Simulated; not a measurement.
**Run report: NaHfPb, molecular dynamics**

System: NaHfPb (P6₃/mmc, 6 atoms in the cell).
Method: DFT, PBE, plane waves, PAW.

The structure is a generated one, with these elements put on the sites of a known structure type; it need not be a known phase.

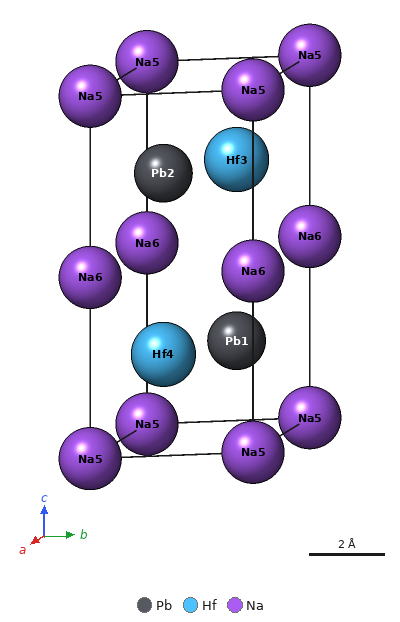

Figure 1. The structure as given in the input (spheres-only view of the cell of the calculation, seen slightly off an axis; atoms are numbered from 1 in the order of the input).

Input file:
```yaml
crystal:
  lattice:
    - [4.433335, 2.9e-07, 0.0]
    - [-2.21666775, 3.83938186, 0.0]
    - [0.0, 0.0, 9.970725]
  atoms:
    - { symbol: Pb, position: [0.3333, 0.6667, 0.25] }
    - { symbol: Pb, position: [0.6666, 0.3333, 0.75] }
    - { symbol: Hf, position: [0.3333, 0.6667, 0.75] }
    - { symbol: Hf, position: [0.6666, 0.3333, 0.25] }
    - { symbol: Na, position: [0.0, 0.0, 0.0] }
    - { symbol: Na, position: [0.0, 0.0, 0.5] }
kpoints:
  mp_grid: { grid: [4, 4, 2] }
magnetization:
  spin_polarized: false
scf:
  max_iter: 50
hamiltonian:
  pseudopotentials: { kind: paw }
  xc: pbe
basis:
  ecutwfc: 420
md:
  timestep: 1.5
  n_steps: 8
  ensemble: nve
  temperature: 1200.0
  initial_velocities: maxwell_boltzmann
  seed: 210111
```

Run on 2 threads of Arm Neoverse V2, 24 GiB of memory available, shared host.

Launch command:
```bash
dft run input.yaml --threads 2 --pin off --max-ram 2560MiB --backend cpu --events-out ev --progress --plain --runs-dir out
```

What the program printed:
```
Error: YAML parse error: `scf.occupations.method` is required: fixed only where the cell keeps a band gap throughout the run, explicit beside scf.occupations.values (under evaluate: without them), else a smearing such as fermi_dirac (scf.occupations.width is optional; its entry in the input reference gives the default)
```

What the run reported:

```json
{"quantity": "outcome", "value": "refused by the program"}
{"quantity": "space group of the start (tolerance 0.01 Å)", "value": "P6₃/mmc (194)"}
```

What went wrong:

The input was spoiled on purpose: no occupation method (`scf.occupations`). The program refused the input: “YAML parse error: `scf.occupations.method` is required: fixed only where the cell keeps a band gap throughout the run, explicit beside scf.occupations.values (under evaluate: without them), else a smearing such as fermi_dirac (scf.occupations.width is optional; its entry in the input reference gives the default)”

Run time: the run behind this (6 atoms in its input) lasted 0.38 s of wall time on 2 threads of Arm Neoverse V2. The machine was shared, and the program was a development build.
